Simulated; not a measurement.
# Layer-resolved density of states of 1T-HgBr₂ under 1T-TiS₂

The density of states of 1T-HgBr₂ under 1T-TiS₂, projected onto the atoms of each layer (LDA, 18 × 18 k-points in the plane). Symbols along the top name the layers, the dashed line is the valence edge. The brightest or darkest 1 % of values share one colour.

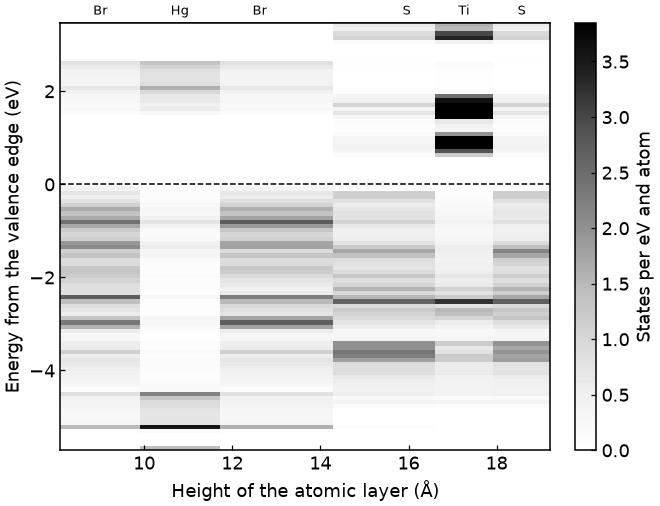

The lower sheet, 1T-HgBr₂, has hardly any states from −0.1 to 1.6 eV, the upper one, 1T-TiS₂, from −0.2 to 0.7 eV. One pair of edges nearly coincides, so the kind of alignment isn't certain. Only some of the empty bands were computed, so the map stops below the last of them and may lack states near its top. Spin–orbit coupling is left out. Both sheets share one cell in the plane, so at least one of them is strained.

Cost of the run (SCF, bands and DOS, LDA, TiHgS2Br2, 6 atoms, k-mesh 18×18×1, cutoff 420 eV): 25 s of wall time on 4 threads of Arm Neoverse V2, shared host.
